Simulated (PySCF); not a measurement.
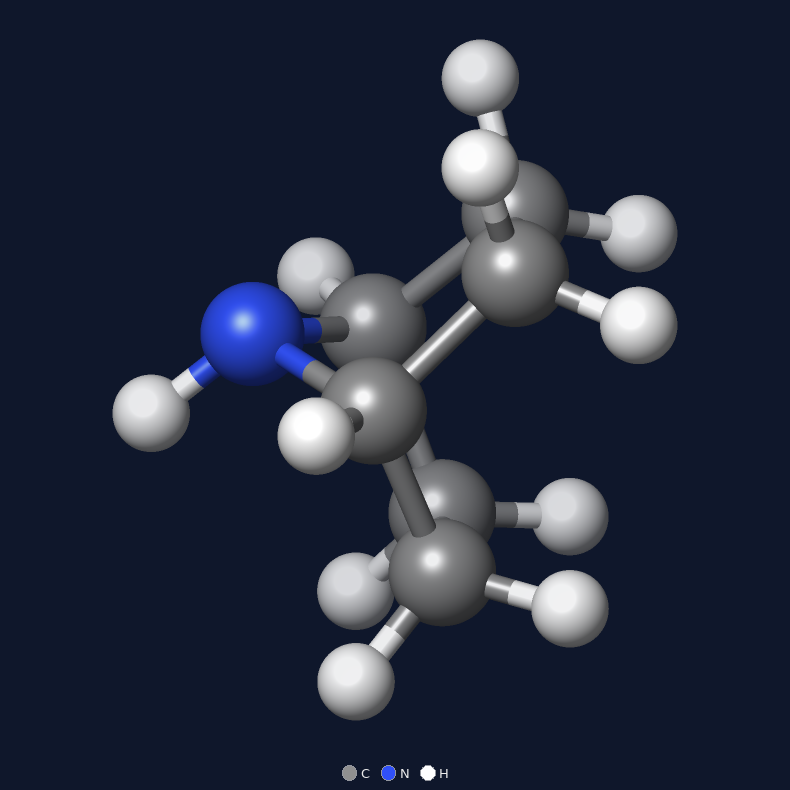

Computed geometry: GFN2-xTB optimisation. No frequency run is at hand to confirm it as a minimum. Method: PBE0/def2-SVPD, gas phase (PySCF 2.14.0). Excitations: vertical, linear response.

Q: What is the HOMO energy (Kohn–Sham orbital)?

A: −6.69 eV.

Q: Estimate the HOMO–LUMO gap.

A: 7.33 eV.

Q: Give the lowest vertical singlet excitation at this level.

A: 6.12 eV.

Q: Estimate the mean static polarisability.

A: 72.0 bohr³.

Run time: the TDDFT PBE0/def2-SVPD run behind this (18 atoms in its input) took 41 s of wall time on one thread of Arm Neoverse V1, with a peak memory of 0.88 GiB. The host was shared with other jobs, which can slow a run.
